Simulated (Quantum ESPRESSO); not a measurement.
## Fields calculation, with input and output: Cu2O (part 1 of 2)

System: Cu2O (Fm-3m, 3 atoms in the cell).
Method: Kohn-Sham DFT of a periodic cell, LDA, SSSP 1.3 efficiency PBE, no spin polarisation (Quantum ESPRESSO 7.5).

The structure was made by swapping elements on the sites of another compound; it need not be a known phase.

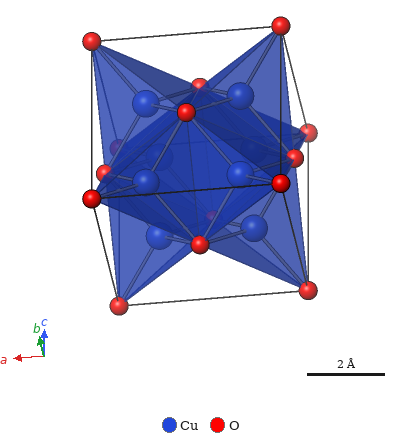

Fig. 1: The input geometry (polyhedral view of the cell 4 times as large as that of the calculation, set on its symmetry axes, seen at an oblique angle; polyhedra are completed across the faces of the cell). An atom can appear more than once, as a periodic image.

Input:
```
&CONTROL
  calculation = 'scf'
  prefix = 'pwscf'
  outdir = './tmp'
  pseudo_dir = './pseudo'
  tprnfor = .true.
  tstress = .true.
  disk_io = 'low'
/
&SYSTEM
  ibrav = 0
  nat = 3
  ntyp = 2
  ecutwfc = 55
  ecutrho = 440
  nbnd = 21
  input_dft = 'pz'
  occupations = 'smearing'
  smearing = 'fd'
  degauss = 0.00734986
/
&ELECTRONS
  conv_thr = 6d-10
  electron_maxstep = 120
  mixing_beta = 0.5
/
ATOMIC_SPECIES
Cu    63.5460 Cu.paw.z_11.ld1.psl.v1.0.0-low.upf
O     15.9990 O.pbe-n-kjpaw_psl.0.1.UPF
CELL_PARAMETERS angstrom
   0.0000000000    2.5114057800    2.5114057800
   2.5114057800    0.0000000000    2.5114057800
   2.5114057800    2.5114057800    0.0000000000
ATOMIC_POSITIONS crystal
Cu     0.2500000000    0.2500000000    0.2500000000
Cu     0.7500000000    0.7500000000    0.7500000000
O      0.0000000000    0.0000000000    0.0000000000
K_POINTS automatic
9 9 9 0 0 0
```

File pp_density.in:
```
&INPUTPP
  prefix = 'pwscf'
  outdir = './tmp'
  filplot = 'density.dat'
  plot_num = 0
/
&PLOT
  nfile = 1
  filepp(1) = 'density.dat'
  iflag = 3
  output_format = 6
  fileout = 'density.cube'
/
```

File pp_potential.in:
```
&INPUTPP
  prefix = 'pwscf'
  outdir = './tmp'
  filplot = 'potential.dat'
  plot_num = 11
/
&PLOT
  nfile = 1
  filepp(1) = 'potential.dat'
  iflag = 3
  output_format = 6
  fileout = 'potential.cube'
/
```

File pp_potential_ks.in:
```
&INPUTPP
  prefix = 'pwscf'
  outdir = './tmp'
  filplot = 'potential_ks.dat'
  plot_num = 1
/
&PLOT
  nfile = 1
  filepp(1) = 'potential_ks.dat'
  iflag = 3
  output_format = 6
  fileout = 'potential_ks.cube'
/
```

Run on 1 thread of Intel Xeon (Sapphire Rapids), 16 GiB of memory available, shared host.

Launch command:
```bash
OMP_NUM_THREADS=1 pw.x -in pw.in > pw.out
OMP_NUM_THREADS=1 pp.x -in pp_density.in > pp_density.out
OMP_NUM_THREADS=1 pp.x -in pp_potential.in > pp_potential.out
OMP_NUM_THREADS=1 pp.x -in pp_potential_ks.in > pp_potential_ks.out
```

Log:
```
This program is part of the open-source Quantum ESPRESSO suite
     for quantum simulation of materials; please cite
         "P. Giannozzi et al., J. Phys.:Condens. Matter 21 395502 (2009);
         "P. Giannozzi et al., J. Phys.:Condens. Matter 29 465901 (2017);
         "P. Giannozzi et al., J. Chem. Phys. 152 154105 (2020);
          URL
     in publications or presentations arising from this work. More details at

     file Cu.paw.z_11.ld1.psl.v1.0.0-low.upf: wavefunction(s)  4S 3D renormalized
     file O.pbe-n-kjpaw_psl.0.1.UPF: wavefunction(s)  2P renormalized

     IMPORTANT: XC functional enforced from input :
     Exchange-correlation= PZ
                           (   1   1   0   0   0   0   0)
     Any further DFT definition will be discarded
     Please, verify this is what you really want

     Message from routine setup:
     using ibrav=0 with symmetry is DISCOURAGED, use correct ibrav instead

     G-vector sticks info
     --------------------
     sticks:   dense  smooth     PW     G-vecs:    dense   smooth      PW
     Sum        1369     673    211                33487    11791    2085

     Using Slab Decomposition

     bravais-lattice index     =            0
     lattice parameter (alat)  =       6.7117  a.u.
     unit-cell volume          =     213.7850 (a.u.)^3
     number of atoms/cell      =            3
     number of atomic types    =            2
     number of electrons       =        28.00
     number of Kohn-Sham states=           21
     kinetic-energy cutoff     =      55.0000  Ry
     charge density cutoff     =     440.0000  Ry
     scf convergence threshold =      6.0E-10
     mixing beta               =       0.5000
     number of iterations used =            8  plain     mixing
     Exchange-correlation= PZ
                           (   1   1   0   0   0   0   0)

     celldm(1)=   6.711672  celldm(2)=   0.000000  celldm(3)=   0.000000
     celldm(4)=   0.000000  celldm(5)=   0.000000  celldm(6)=   0.000000

     crystal axes: (cart. coord. in units of alat)
               a(1) = (   0.000000   0.707107   0.707107 )
               a(2) = (   0.707107   0.000000   0.707107 )
               a(3) = (   0.707107   0.707107   0.000000 )

     reciprocal axes: (cart. coord. in units 2 pi/alat)
               b(1) = ( -0.707107  0.707107  0.707107 )
               b(2) = (  0.707107 -0.707107  0.707107 )
               b(3) = (  0.707107  0.707107 -0.707107 )

     PseudoPot. # 1 for Cu read from file:
     Cu.paw.z_11.ld1.psl.v1.0.0-low.upf
     Pseudo is Projector augmented-wave + core cor, Zval = 11.0
     Generated using &quot;atomic&quot; code by A. Dal Corso  v.6.3MaX
     Shape of augmentation charge: PSQ
     Using radial grid of 1199 points,  6 beta functions with:
                l(1) =   0
                l(2) =   0
                l(3) =   1
                l(4) =   1
                l(5) =   2
                l(6) =   2
     Q(r) pseudized with 0 coefficients

     PseudoPot. # 2 for O  read from file:
     O.pbe-n-kjpaw_psl.0.1.UPF
     Pseudo is Projector augmented-wave + core cor, Zval =  6.0
     Generated using "atomic" code by A. Dal Corso  v.5.0.99 svn rev. 10869
     Shape of augmentation charge: BESSEL
     Using radial grid of 1095 points,  4 beta functions with:
                l(1) =   0
                l(2) =   0
                l(3) =   1
                l(4) =   1
     Q(r) pseudized with 0 coefficients

     atomic species   valence    mass     pseudopotential
     Cu               11.00    63.54600     Cu( 1.00)
     O                 6.00    15.99900     O ( 1.00)

     48 Sym. Ops., with inversion, found

   Cartesian axes

     site n.     atom                  positions (alat units)
         1        Cu     tau(   1) = (   0.3535534   0.3535534   0.3535534  )
         2        Cu     tau(   2) = (   1.0606602   1.0606602   1.0606602  )
         3        O      tau(   3) = (   0.0000000   0.0000000   0.0000000  )

     number of k points=    35  Fermi-Dirac smearing, width (Ry)=  0.0073
                       cart. coord. in units 2pi/alat
        k(    1) = (   0.0000000   0.0000000   0.0000000), wk =   0.0027435
        k(    2) = (   0.0785674   0.0785674  -0.0785674), wk =   0.0219479
        k(    3) = (   0.1571348   0.1571348  -0.1571348), wk =   0.0219479
        k(    4) = (   0.2357023   0.2357023  -0.2357023), wk =   0.0219479
        k(    5) = (   0.3142697   0.3142697  -0.3142697), wk =   0.0219479
        k(    6) = (   0.1571348   0.0000000  -0.0000000), wk =   0.0164609
        k(    7) = (   0.2357023   0.0785674  -0.0785674), wk =   0.0658436
        k(    8) = (   0.3142697   0.1571348  -0.1571348), wk =   0.0658436
        k(    9) = (   0.3928371   0.2357023  -0.2357023), wk =   0.0658436
        k(   10) = (  -0.2357023  -0.3928371   0.3928371), wk =   0.0658436
        k(   11) = (  -0.1571348  -0.3142697   0.3142697), wk =   0.0658436
        k(   12) = (  -0.0785674  -0.2357023   0.2357023), wk =   0.0658436
        k(   13) = (  -0.0000000  -0.1571348   0.1571348), wk =   0.0329218
        k(   14) = (   0.3142697   0.0000000  -0.0000000), wk =   0.0164609
        k(   15) = (   0.3928371   0.0785674  -0.0785674), wk =   0.0658436
        k(   16) = (   0.4714045   0.1571348  -0.1571348), wk =   0.0658436
        k(   17) = (  -0.1571348  -0.4714045   0.4714045), wk =   0.0658436
        k(   18) = (  -0.0785674  -0.3928371   0.3928371), wk =   0.0658436
        k(   19) = (  -0.0000000  -0.3142697   0.3142697), wk =   0.0329218
        k(   20) = (   0.4714045   0.0000000  -0.0000000), wk =   0.0164609
        k(   21) = (   0.5499719   0.0785674  -0.0785674), wk =   0.0658436
        k(   22) = (  -0.0785674  -0.5499719   0.5499719), wk =   0.0658436
        k(   23) = (  -0.0000000  -0.4714045   0.4714045), wk =   0.0329218
        k(   24) = (   0.6285394   0.0000000  -0.0000000), wk =   0.0164609
        k(   25) = (  -0.0000000  -0.6285394   0.6285394), wk =   0.0329218
        k(   26) = (   0.3142697   0.1571348  -0.0000000), wk =   0.0658436
        k(   27) = (   0.3928371   0.2357023  -0.0785674), wk =   0.1316872
        k(   28) = (  -0.2357023  -0.3928371   0.5499719), wk =   0.1316872
        k(   29) = (   0.4714045   0.1571348  -0.0000000), wk =   0.0658436
        k(   30) = (  -0.1571348  -0.4714045   0.6285394), wk =   0.1316872
        k(   31) = (  -0.0785674  -0.3928371   0.5499719), wk =   0.1316872
        k(   32) = (   0.0000000  -0.3142697   0.4714045), wk =   0.0658436
        k(   33) = (  -0.0785674  -0.5499719   0.7071068), wk =   0.0658436
        k(   34) = (  -0.0000000  -0.4714045   0.6285394), wk =   0.0658436
        k(   35) = (  -0.0785674  -0.3928371   0.7071068), wk =   0.0658436

     Dense  grid:    33487 G-vectors     FFT dimensions: (  45,  45,  45)

     Smooth grid:    11791 G-vectors     FFT dimensions: (  32,  32,  32)

     Initial potential from superposition of free atoms

     starting charge      27.9995, renormalised to      28.0000
     Starting wfcs are   22 randomized atomic wfcs

     Self-consistent Calculation

     iteration #  1     ecut=    55.00 Ry     beta= 0.50
     Davidson diagonalization with overlap
     ethr =  1.00E-02,  avg # of iterations =  5.9

     total energy              =    -456.41049273 Ry
     estimated scf accuracy    <       0.29102504 Ry

     iteration #  2     ecut=    55.00 Ry     beta= 0.50
     Davidson diagonalization with overlap
     ethr =  1.04E-03,  avg # of iterations =  2.1

     total energy              =    -456.47281908 Ry
     estimated scf accuracy    <       0.68659396 Ry

     iteration #  3     ecut=    55.00 Ry     beta= 0.50
     Davidson diagonalization with overlap
     ethr =  1.04E-03,  avg # of iterations =  2.0

     total energy              =    -456.56364154 Ry
     estimated scf accuracy    <       0.00447798 Ry

     iteration #  4     ecut=    55.00 Ry     beta= 0.50
     Davidson diagonalization with overlap
     ethr =  1.60E-05,  avg # of iterations =  3.5

     total energy              =    -456.56427764 Ry
     estimated scf accuracy    <       0.00089438 Ry

     iteration #  5     ecut=    55.00 Ry     beta= 0.50
     Davidson diagonalization with overlap
     ethr =  3.19E-06,  avg # of iterations =  4.0

     total energy              =    -456.56439497 Ry
     estimated scf accuracy    <       0.00102336 Ry

     iteration #  6     ecut=    55.00 Ry     beta= 0.50
     Davidson diagonalization with overlap
     ethr =  3.19E-06,  avg # of iterations =  1.1

     total energy              =    -456.56451091 Ry
     estimated scf accuracy    <       0.00000614 Ry

     iteration #  7     ecut=    55.00 Ry     beta= 0.50
     Davidson diagonalization with overlap
     ethr =  2.19E-08,  avg # of iterations =  3.3

     total energy              =    -456.56451362 Ry
     estimated scf accuracy    <       0.00000103 Ry

     iteration #  8     ecut=    55.00 Ry     beta= 0.50
     Davidson diagonalization with overlap
     ethr =  3.67E-09,  avg # of iterations =  2.2

     total energy              =    -456.56451366 Ry
     estimated scf accuracy    <       0.00000017 Ry

     iteration #  9     ecut=    55.00 Ry     beta= 0.50
     Davidson diagonalization with overlap
     ethr =  6.09E-10,  avg # of iterations =  1.8

     total energy              =    -456.56451369 Ry
     estimated scf accuracy    <          6.7E-09 Ry

     iteration # 10     ecut=    55.00 Ry     beta= 0.50
     Davidson diagonalization with overlap
     ethr =  2.41E-11,  avg # of iterations =  2.9

     End of self-consistent calculation

          k = 0.0000 0.0000 0.0000 (  1459 PWs)   bands (ev):

    -8.4674   4.8944   4.8944   4.8944   7.3495   7.4635   7.4635   9.7009
     9.7009   9.7009  10.2589  10.2589  10.6286  10.6286  10.6286  18.5494
    18.5494  18.5494  25.4122  25.4122  26.1465

          k = 0.0786 0.0786-0.0786 (  1456 PWs)   bands (ev):

    -8.4175   4.5509   4.9298   4.9298   7.5222   7.5222   7.8980   9.5235
     9.6248   9.6248  10.1294  10.1294  10.6265  10.6304  10.6304  17.7690
    18.7894  18.7894  24.7788  24.8524  24.8524

          k = 0.1571 0.1571-0.1571 (  1471 PWs)   bands (ev):

    -8.2887   4.0044   5.0214   5.0214   7.6992   7.6992   8.9391   9.1474
     9.4205   9.4205   9.7900   9.7900  10.5714  10.6529  10.6529  16.3712
    19.3166  19.3166  23.9206  24.1666  24.1666

          k = 0.2357 0.2357-0.2357 (  1453 PWs)   bands (ev):

    -8.1382   3.6132   5.1295   5.1295   7.9880   7.9880   8.7984   9.1654
     9.1654   9.3662   9.3662   9.5078  10.6821  10.6821  10.8305  15.2738
    19.7074  19.7074  23.3712  24.1007  24.1007

          k = 0.3143 0.3143-0.3143 (  1486 PWs)   bands (ev):

    -8.0375   3.4281   5.2030   5.2030   8.3362   8.3362   8.6121   8.9511
     8.9511   8.9907   8.9907   9.3723  10.7002  10.7002  11.4381  14.6933
    19.8075  19.8075  23.1247  24.4623  24.4623

          k = 0.1571 0.0000-0.0000 (  1451 PWs)   bands (ev):

    -8.4010   4.4450   4.9531   4.9531   7.5017   7.5690   8.0515   9.5027
     9.5027   9.7076   9.9359  10.2546  10.5531  10.6365  10.6365  18.2380
    18.4947  18.4947  23.0078  26.1998  26.1998

          k = 0.2357 0.0786-0.0786 (  1469 PWs)   bands (ev):

    -8.2989   4.0370   5.0074   5.0354   7.5966   7.7129   8.8633   9.2205
     9.3072   9.5439   9.6627  10.0950  10.5282  10.6021  10.6318  17.0636
    18.6710  19.1366  21.9644  25.6969  26.1387
```

Time and hardware: the Quantum ESPRESSO run behind this (3 atoms in its input) took 17 s of wall time on one thread of Intel Xeon Platinum 8488C (Sapphire Rapids). The machine was shared, so the time is rough.
